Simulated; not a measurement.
This input was run:

```
crystal:
  lattice:
    - [0.0, 4.150912, 0.0]
    - [4.150912, 0.0, 0.0]
    - [2.075456, 2.075456, -7.398578]
  atoms:
    - { symbol: Hg, position: [0.0, 0.0, 0.0] }
    - { symbol: S, position: [0.1399, 0.1399, 0.7202] }
    - { symbol: S, position: [0.8601, 0.8601, 0.2798] }
    - { symbol: K, position: [0.3302, 0.3302, 0.3396] }
    - { symbol: K, position: [0.6698, 0.6698, 0.6604] }
  symmetry: { tolerance: 0.0003 }
kpoints:
  mp_grid: { grid: [7, 7, 4], shift: [0, 0, 0] }
  band_path:
    path:
      - [0.0, 0.0, 0.0]
      - [0.5, 0.5, 0.5]
      - [0.5, 0.5, 0.25]
      - [0.0, 0.5, 0.0]
      - [0.0, 0.0, 0.0]
      - [0.0, 0.0, -0.5]
      - [0.0, 0.460654, -0.269673]
    npoints: 8
magnetization:
  spin_polarized: false
scf:
  occupations: { method: fermi_dirac, width: 0.0417 }
  lower_state_search: "off"
  max_iter: 200
hamiltonian:
  pseudopotentials: { kind: paw }
  xc: r2scan
basis:
  ecutwfc: 500
  fft_grid_basis: typed
output:
  forces: true
  stress: true
  eigenvalues: true
  bader: true
  populations: true
  elf: true
  write_potential: true
  volumetric_format: npy
  dos:
    e_range: [-12, 8]
    de: 0.05
    projected: { site_lists: { Hg: [Hg], K: [K], S: [S] } }
checkpoint:
  read: saved_state
```

What will the band structure look like? The path is Γ–X–P–N–Γ–M–S.

A semiconductor. The gap along this path is 2.27 eV and indirect, from the valence-band top at M to the conduction-band bottom at N; the smallest direct gap is 2.73 eV, at N. Two bands meet at the valence-band top at M: it is doubly degenerate (spin aside). The top valence band spans 0.7 eV and the lowest conduction band 2.2 eV. The direct gaps are 2.73 eV at N, 2.74 eV at S and 3.44 eV at Γ.

The structure was built from a prototype or by substitution, so it need not be a known phase. The atoms aren't at rest in this cell (largest force 4.9 eV/Å), so the relaxed material can differ. The cell is at 17 GPa in this functional. Spin-orbit coupling is left out, which matters for Hg.

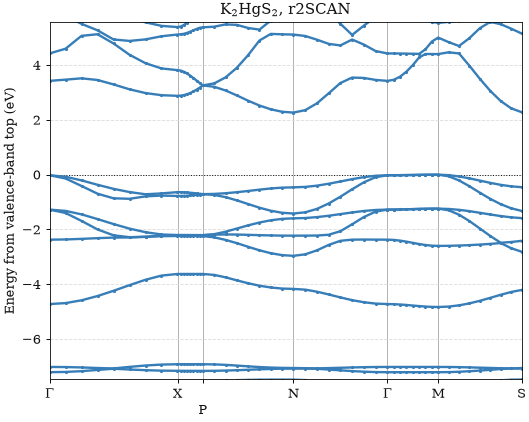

Band structure. Energies are counted from the top of the valence band. The path runs straight from each named point to the next.

The picture comes from a calculation with the program.

Time and hardware: the run behind this (5 atoms in its input) took 42 s of wall time on one thread (processor not recorded). The program was a development build.
